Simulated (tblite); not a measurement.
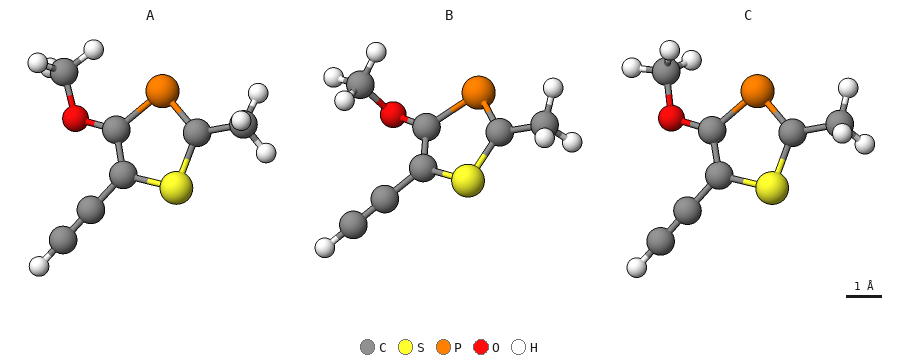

3 geometries from one relaxation of C7H7OPS, in shuffled order. The picture is a ball-and-stick view, seen at a tilt.

Level of theory: GFN2-xTB geometry optimisation, gas phase (tblite). 

Order the frames from highest to lowest energy.

Answer. B, A, C. They are steps 0, 92, 129, at +53.9 kJ/mol, +9.24 kJ/mol relative to the last. The atom that moves furthest after the best rigid fit is an H atom (1.66 Å). By element the largest moves are H 1.66 Å, O 1.01 Å, P 0.91 Å, C 0.62 Å, S 0.37 Å. Near-neighbour distances that change, for instance: C–P 1.839 → 1.715 Å, C–C 1.447 → 1.400 Å, C–P 1.829 → 1.783 Å, C–O 1.433 → 1.404 Å. Bond angles that change, for instance: C–P–C 88.5° → 93.4°, P–C–O 119.1° → 124.0°, C–O–C 111.7° → 115.9°. Groups turn about C–O by about 90°, C–C by about 30°. Over 129 geometry steps the energy falls by 53.9 kJ/mol.

Cost: the GFN2-xTB geometry optimisation behind this (17 atoms in its input) took 1.9 s of wall time on one thread of Arm Neoverse N1, with a peak memory of 0.18 GiB. The host was shared, so the time is rough.
